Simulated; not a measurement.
Nudged elastic band, with input and output: BH$_{2}$Cl$_{3}$

- system: BH$_{2}$Cl$_{3}$
- method: RKS PBE0/def2-SVP

It belongs to a series of runs on one base structure; here: band between the two ends. Figures and captions count atoms from 1; the log counts them from 0 in places.

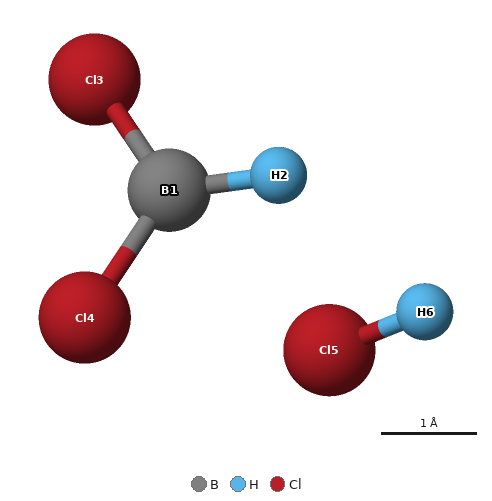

*The structure as given in the input (ball-and-stick view, seen at a tilt; atoms are numbered from 1 in the order of the input).*

Bond lengths as drawn: B–Cl 1.74 Å, B–H 1.20 Å and Cl–H 1.29 Å.

**Input file**
```yaml
crystal:
  periodic: [false, false, false]
  atoms:
    - { symbol: B, position_ang: [-0.003348, 0.43195, -0.20323] }
    - { symbol: H, position_ang: [0.003023, 0.635808, 0.979393] }
    - { symbol: Cl, position_ang: [1.501867, 0.368414, -1.073917] }
    - { symbol: Cl, position_ang: [-1.520221, 0.291678, -1.044318] }
    - { symbol: Cl, position_ang: [0.08613, -2.665686, 1.135201] }
    - { symbol: H, position_ang: [0.06145, -1.985863, 2.226571] }
basis:
  gaussian: { orbitals: def2-SVP }
hamiltonian:
  xc: pbe0
neb:
  order_check: false
  images: 7
  f_tol: 0.05
  max_iterations: 60
  final_atoms:
    - { symbol: B, position_ang: [0.02084534, -0.67640138, -0.72084448] }
    - { symbol: H, position_ang: [0.0071628, 0.27188426, 2.41728482] }
    - { symbol: Cl, position_ang: [1.50613755, 0.19628118, -0.97124007] }
    - { symbol: Cl, position_ang: [-1.50889587, 0.12327839, -0.94576295] }
    - { symbol: Cl, position_ang: [0.06555285, -2.35398203, -0.24946527] }
    - { symbol: H, position_ang: [0.03809832, -0.48475943, 2.48972795] }
  initial_path:
    images:
      - { positions_ang: [[-0.003348, 0.43195, -0.20323], [0.003023, 0.635808, 0.979393], [1.501867, 0.368414, -1.073917], [-1.520221, 0.291678, -1.044318], [0.08613, -2.665686, 1.135201], [0.06145, -1.985863, 2.226571]] }
      - { positions_ang: [[-0.00306693, 0.32689252, -0.14797525], [0.00252888, 0.4659403, 1.12374208], [1.52804776, 0.2888791, -1.03414931], [-1.54391256, 0.2287727, -1.0103306], [0.08856362, -2.51400272, 1.00755254], [0.05674024, -1.7201809, 2.08086053]] }
      - { positions_ang: [[-0.00278586, 0.22183504, -0.0927205], [0.00203476, 0.29607259, 1.26809117], [1.55422852, 0.2093442, -0.99438162], [-1.56760412, 0.1658674, -0.97634319], [0.09099723, -2.36231944, 0.87990408], [0.05203047, -1.45449879, 1.93515007]] }
      - { positions_ang: [[-0.00250479, 0.11677756, -0.03746575], [0.00154063, 0.12620489, 1.41244025], [1.58040928, 0.1298093, -0.95461393], [-1.59129568, 0.1029621, -0.94235579], [0.09343085, -2.21063617, 0.75225562], [0.04732071, -1.18881669, 1.7894396]] }
      - { positions_ang: [[-0.00222372, 0.01172009, 0.017789], [0.00104651, -0.04366281, 1.55678933], [1.60659004, 0.0502744, -0.91484624], [-1.61498724, 0.04005681, -0.90836838], [0.09586446, -2.05895289, 0.62460716], [0.04261095, -0.92313459, 1.64372913]] }
      - { positions_ang: [[0.00354355, -0.16031028, -0.16686937], [0.00257559, 0.03522395, 1.77191321], [1.58147692, 0.0867761, -0.9289447], [-1.5884644, 0.0608622, -0.91771702], [0.08828656, -2.13271017, 0.40608905], [0.04148279, -0.8135408, 1.85522884]] }
      - { positions_ang: [[0.00931081, -0.33234065, -0.35152774], [0.00410466, 0.11411072, 1.98703708], [1.5563638, 0.12327779, -0.94304315], [-1.56194155, 0.0816676, -0.92706566], [0.08070866, -2.20646746, 0.18757094], [0.04035463, -0.70394701, 2.06672854]] }
      - { positions_ang: [[0.01507808, -0.50437101, -0.53618611], [0.00563373, 0.19299749, 2.20216095], [1.53125067, 0.15977948, -0.95714161], [-1.53541871, 0.102473, -0.93641431], [0.07313076, -2.28022474, -0.03094716], [0.03922647, -0.59435322, 2.27822824]] }
      - { positions_ang: [[0.02084534, -0.67640138, -0.72084448], [0.0071628, 0.27188426, 2.41728482], [1.50613755, 0.19628118, -0.97124007], [-1.50889587, 0.12327839, -0.94576295], [0.06555285, -2.35398203, -0.24946527], [0.03809832, -0.48475943, 2.48972795]] }
```

Machine: 1 thread of Arm Neoverse V2, 24 GiB of memory available, shared host.

Command:
```bash
dft run input.yaml --threads 1 --pin off --max-ram 2048MiB --backend cpu --events-out ev --progress --plain --runs-dir out
```

**Log**
```
Engine: dft, aarch64-unknown-linux-gnu
Functional definition: PBE0
  parameter a = 0.25
  parameter kappa = 0.804
  parameter beta = 0.06672455060314922
  exchange = (1 - a)*pbe_x(kappa = kappa, mu = beta*pi^2/3) + a*exact_x
  correlation = pbe_c(beta = beta)
788 factors; integrals over basis functions are off by at most 4.6e-4 eV
mean field evaluation 1: about -38252.8775 eV, gradient 1.2e1 eV
mean field evaluation 2: about -38253.0635 eV, gradient 8.9e0 eV
mean field evaluation 4: about -38253.2726 eV, gradient 5.8e-1 eV
mean field evaluation 8: about -38253.3092 eV, gradient 3.2e-2 eV
mean field -38253.30923512 eV, -1405.7831853664 hartree, gradient 3.3e-5 eV, S^2 0.000000; 0 other end points of the search recorded, 0 dependent functions left out
the calculation of the forces begins
reference -38253.30925618 eV, -1405.7831861402 hartree; 29, 29 occupied and 49, 49 virtual orbitals, 788 factors
788 factors; integrals over basis functions are off by at most 9.9e-4 eV
mean field evaluation 16: about -38253.6718 eV, gradient 8.9e0 eV
mean field -38253.89632641 eV, -1405.8047605734 hartree, gradient 2.0e-5 eV, S^2 0.000000; 0 other end points of the search recorded, 0 dependent functions left out
[... from here on the field's lines of each further geometry are left out, up to the last ...]
NEB iter   1: max|band force component| = 3.679e0 eV/Å  barrier→ = 2.5556 eV  barrier← = 3.1427 eV  Δτ_max = 0.2000 Å  (218 SCF iters)
NEB iter   2: max|band force component| = 2.063e0 eV/Å  barrier→ = 1.1395 eV  barrier← = 1.7266 eV  Δτ_max = 0.1994 Å  (213 SCF iters)
NEB iter   3: max|band force component| = 4.677e0 eV/Å  barrier→ = 0.9293 eV  barrier← = 1.5164 eV  Δτ_max = 0.0961 Å  (215 SCF iters)
NEB iter   4: max|band force component| = 1.604e0 eV/Å  barrier→ = 0.8028 eV  barrier← = 1.3899 eV  Δτ_max = 0.1456 Å  (194 SCF iters)
NEB iter   5: max|band force component| = 1.054e0 eV/Å  barrier→ = 0.7438 eV  barrier← = 1.3309 eV  Δτ_max = 0.1900 Å  (195 SCF iters)
NEB iter   6: max|band force component| = 7.201e0 eV/Å  barrier→ = 0.7941 eV  barrier← = 1.3812 eV  Δτ_max = 0.0998 Å  (206 SCF iters)
NEB iter   7: max|band force component| = 1.408e0 eV/Å  barrier→ = 0.7580 eV  barrier← = 1.3451 eV  Δτ_max = 0.1642 Å  (198 SCF iters)
NEB iter   8: max|band force component| = 1.100e0 eV/Å  barrier→ = 0.7100 eV  barrier← = 1.2971 eV  Δτ_max = 0.1936 Å  (193 SCF iters)
NEB iter   9: max|band force component| = 8.622e-1 eV/Å  barrier→ = 0.8366 eV  barrier← = 1.4236 eV  Δτ_max = 0.1885 Å  (200 SCF iters)
NEB iter  10: max|band force component| = 3.529e0 eV/Å  barrier→ = 0.7768 eV  barrier← = 1.3639 eV  Δτ_max = 0.0987 Å  (198 SCF iters)
NEB iter  11: max|band force component| = 3.228e0 eV/Å  barrier→ = 0.7931 eV  barrier← = 1.3802 eV  Δτ_max = 0.0962 Å  (189 SCF iters)
NEB iter  12: max|band force component| = 6.567e-1 eV/Å  barrier→ = 0.7647 eV  barrier← = 1.3518 eV  CI = image 4  Δτ_max = 0.1883 Å  (188 SCF iters)
NEB iter  13: max|band force component| = 6.854e0 eV/Å  barrier→ = 0.8066 eV  barrier← = 1.3937 eV  CI = image 4  Δτ_max = 0.0921 Å  (188 SCF iters)
NEB iter  14: max|band force component| = 2.857e-1 eV/Å  barrier→ = 0.8237 eV  barrier← = 1.4108 eV  CI = image 4  Δτ_max = 0.0618 Å  (198 SCF iters)
NEB iter  15: max|band force component| = 4.627e-1 eV/Å  barrier→ = 0.8293 eV  barrier← = 1.4164 eV  CI = image 4  Δτ_max = 0.0313 Å  (187 SCF iters)
NEB iter  16: max|band force component| = 4.638e-1 eV/Å  barrier→ = 0.8310 eV  barrier← = 1.4181 eV  CI = image 4  Δτ_max = 0.0157 Å  (186 SCF iters)
NEB iter  17: max|band force component| = 7.125e-1 eV/Å  barrier→ = 0.8310 eV  barrier← = 1.4180 eV  CI = image 4  Δτ_max = 0.0078 Å  (173 SCF iters)
NEB iter  18: max|band force component| = 4.516e-1 eV/Å  barrier→ = 0.8307 eV  barrier← = 1.4177 eV  CI = image 4  Δτ_max = 0.0156 Å  (169 SCF iters)
NEB iter  19: max|band force component| = 2.660e-1 eV/Å  barrier→ = 0.8305 eV  barrier← = 1.4176 eV  CI = image 4  Δτ_max = 0.0156 Å  (176 SCF iters)
NEB iter  20: max|band force component| = 1.946e-1 eV/Å  barrier→ = 0.8306 eV  barrier← = 1.4177 eV  CI = image 4  Δτ_max = 0.0156 Å  (171 SCF iters)
NEB iter  21: max|band force component| = 2.653e-1 eV/Å  barrier→ = 0.8307 eV  barrier← = 1.4178 eV  CI = image 4  Δτ_max = 0.0078 Å  (165 SCF iters)
NEB iter  22: max|band force component| = 1.802e-1 eV/Å  barrier→ = 0.8307 eV  barrier← = 1.4178 eV  CI = image 4  Δτ_max = 0.0039 Å  (149 SCF iters)
NEB iter  23: max|band force component| = 1.281e-1 eV/Å  barrier→ = 0.8307 eV  barrier← = 1.4178 eV  CI = image 4  Δτ_max = 0.0039 Å  (144 SCF iters)
NEB iter  24: max|band force component| = 9.999e-2 eV/Å  barrier→ = 0.8307 eV  barrier← = 1.4178 eV  CI = image 4  Δτ_max = 0.0039 Å  (141 SCF iters)
NEB iter  25: max|band force component| = 1.209e-1 eV/Å  barrier→ = 0.8307 eV  barrier← = 1.4178 eV  CI = image 4  Δτ_max = 0.0020 Å  (138 SCF iters)
NEB iter  26: max|band force component| = 9.929e-2 eV/Å  barrier→ = 0.8307 eV  barrier← = 1.4178 eV  CI = image 4  Δτ_max = 0.0020 Å  (132 SCF iters)
NEB iter  27: max|band force component| = 8.006e-2 eV/Å  barrier→ = 0.8307 eV  barrier← = 1.4178 eV  CI = image 4  Δτ_max = 0.0039 Å  (131 SCF iters)
the calculation of the forces begins
reference -38253.86391915 eV, -1405.8035696286 hartree; 29, 29 occupied and 49, 49 virtual orbitals, 790 factors
790 factors; integrals over basis functions are off by at most 1.9e-3 eV
mean field -38252.47855935 eV, -1405.7526585950 hartree, gradient 1.1e-5 eV, S^2 0.000000; 1 other end points of the search recorded, 0 dependent functions left out
the calculation of the forces begins
reference -38252.47857783 eV, -1405.7526592741 hartree; 29, 29 occupied and 49, 49 virtual orbitals, 790 factors
NEB iter  28: max|band force component| = 4.564e-2 eV/Å  barrier→ = 0.8307 eV  barrier← = 1.4178 eV  CI = image 4  Δτ_max = 0.0000 Å  (303 SCF iters)
```

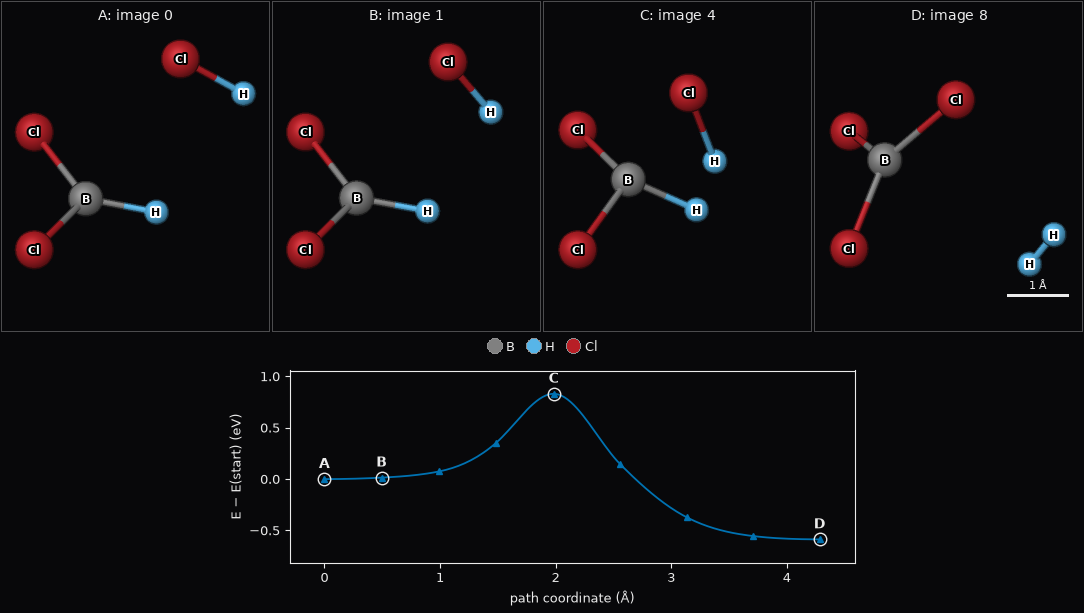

*Images of the last band (counted from 0; ball-and-stick, seen at an oblique angle) above the energy along the path; the line is a cubic interpolation that uses the forces.*

The highest image is number 4, 0.831 eV above the start and 1.418 eV above the end (the climbing image); the end lies 0.587 eV below the start. The path is 4.29 Å long. The band converged in 28 iterations.

```
Total energy: -38252.47857783 eV, -1405.7526592741 hartree
Atom 0 at     0.014291    -0.239645     0.066367 Å, force     0.000108    -0.000338     0.000183 eV/Å
Atom 1 at     0.012346     0.185326     1.291830 Å, force    -0.000043     0.000387     0.000116 eV/Å
Atom 2 at     1.539922     0.171267    -0.718040 Å, force     0.000132     0.000019    -0.000053 eV/Å
Atom 3 at    -1.537662     0.102575    -0.699143 Å, force    -0.000181     0.000032    -0.000031 eV/Å
Atom 4 at     0.062977    -2.249927     0.688057 Å, force     0.000001     0.000242     0.000017 eV/Å
Atom 5 at     0.037027    -0.893295     1.390629 Å, force    -0.000016    -0.000341    -0.000231 eV/Å
Dipole moment:     0.001805     0.020148     0.367771 e Å
this run last wrote the band of iteration 28 to [file]
```

**The last band as extended XYZ (Å, eV, eV/Å)**
```
6
Properties=species:S:1:pos:R:3:forces:R:3 image=0 energy=-38253.30924
B    -0.0033    0.4320   -0.2032   -0.0001  -0.0023  -0.0059
H     0.0030    0.6358    0.9794    0.0001   0.0040   0.0036
Cl    1.5019    0.3684   -1.0739   -0.0021  -0.0006   0.0017
Cl   -1.5202    0.2917   -1.0443    0.0021  -0.0005   0.0017
Cl    0.0861   -2.6657    1.1352    0.0001  -0.0002  -0.0014
H     0.0614   -1.9859    2.2266   -0.0002  -0.0005   0.0002
6
Properties=species:S:1:pos:R:3:forces:R:3 image=1 energy=-38253.29464
B    -0.0022    0.3526   -0.1276   -0.0002   0.0169  -0.0110
H     0.0031    0.5299    1.0614   -0.0005   0.0093  -0.0121
Cl    1.5056    0.3085   -0.9910    0.0000   0.0107  -0.0101
Cl   -1.5198    0.2341   -0.9666   -0.0007   0.0108  -0.0099
Cl    0.0815   -2.6804    1.1251    0.0004  -0.0141   0.0060
H     0.0608   -1.6685    1.9183    0.0011  -0.0335   0.0370
6
Properties=species:S:1:pos:R:3:forces:R:3 image=2 energy=-38253.23456
B     0.0008    0.2514   -0.0421   -0.0026   0.0952  -0.0321
H     0.0058    0.4186    1.1516   -0.0015   0.0508  -0.0305
Cl    1.5136    0.2292   -0.8943   -0.0088   0.0414  -0.0421
Cl   -1.5219    0.1559   -0.8714    0.0062   0.0417  -0.0422
Cl    0.0773   -2.5730    1.0635    0.0031  -0.1066   0.0738
H     0.0533   -1.4058    1.6125    0.0035  -0.1226   0.0731
6
Properties=species:S:1:pos:R:3:forces:R:3 image=3 energy=-38252.95382
B     0.0066    0.0584    0.0341   -0.0154   0.6364  -0.0542
H     0.0093    0.3004    1.2269   -0.0052   0.1923  -0.1006
Cl    1.5328    0.1617   -0.7980   -0.0125   0.0303  -0.1336
Cl   -1.5342    0.0899   -0.7766    0.0093   0.0308  -0.1336
Cl    0.0691   -2.3627    0.8818    0.0082  -0.2546   0.3152
H     0.0453   -1.1714    1.4514    0.0156  -0.6352   0.1069
6
Properties=species:S:1:pos:R:3:forces:R:3 image=4 energy=-38252.47856
B     0.0143   -0.2396    0.0664    0.0001  -0.0003   0.0002
H     0.0123    0.1853    1.2918    0.0000   0.0004   0.0001
Cl    1.5399    0.1713   -0.7180    0.0001   0.0000  -0.0001
Cl   -1.5377    0.1026   -0.6991   -0.0002   0.0000   0.0000
Cl    0.0630   -2.2499    0.6881    0.0000   0.0002   0.0000
H     0.0370   -0.8933    1.3906    0.0000  -0.0003  -0.0002
6
Properties=species:S:1:pos:R:3:forces:R:3 image=5 energy=-38253.16369
B     0.0201   -0.5254   -0.0635    0.0135  -0.6581  -0.3131
H     0.0126    0.1688    1.4523    0.0000   0.0681   0.2830
Cl    1.5193    0.2120   -0.6453   -0.0437  -0.0232   0.0878
Cl   -1.5177    0.1422   -0.6284    0.0456  -0.0211   0.0872
Cl    0.0633   -2.3013    0.3542   -0.0012  -0.0796  -0.5440
H     0.0313   -0.6200    1.5505   -0.0142   0.7139   0.3991
6
Properties=species:S:1:pos:R:3:forces:R:3 image=6 energy=-38253.68109
B     0.0213   -0.6335   -0.3497    0.0008  -0.1267  -0.2907
H     0.0127    0.2110    1.7479   -0.0007   0.0950   0.2762
Cl    1.5107    0.2220   -0.6663   -0.0084  -0.0345  -0.0535
Cl   -1.5103    0.1507   -0.6497    0.0097  -0.0341  -0.0538
Cl    0.0637   -2.3323    0.0876    0.0000  -0.0356  -0.1939
H     0.0308   -0.5416    1.8499   -0.0014   0.1358   0.3157
6
Properties=species:S:1:pos:R:3:forces:R:3 image=7 energy=-38253.86390
B     0.0207   -0.6670   -0.5479   -0.0035  -0.0018  -0.0936
H     0.0211    0.2491    2.0481    0.0001   0.0170   0.0825
Cl    1.5076    0.2132   -0.7777   -0.0141  -0.0124  -0.0152
Cl   -1.5101    0.1392   -0.7607    0.0165  -0.0121  -0.0159
Cl    0.0643   -2.3634   -0.1460    0.0008  -0.0119  -0.0248
H     0.0255   -0.4948    2.2040    0.0002   0.0211   0.0670
6
Properties=species:S:1:pos:R:3:forces:R:3 image=8 energy=-38253.89633
B     0.0208   -0.6764   -0.7208    0.0021  -0.0256   0.0100
H     0.0072    0.2719    2.4173    0.0001  -0.0022   0.0090
Cl    1.5061    0.1963   -0.9712    0.0231   0.0151  -0.0076
Cl   -1.5089    0.1233   -0.9458   -0.0250   0.0143  -0.0072
Cl    0.0656   -2.3540   -0.2495   -0.0001  -0.0081  -0.0044
H     0.0381   -0.4848    2.4897   -0.0003   0.0066   0.0001
```

**Key numbers**

- outcome: converged
- highest image above the start: 0.831 eV
- highest image above the end: 1.418 eV
- wall time: 8.6 min
- peak memory: 0.15 GiB

**Notes**

Whether the highest image is a saddle point, and of what order, was not checked.
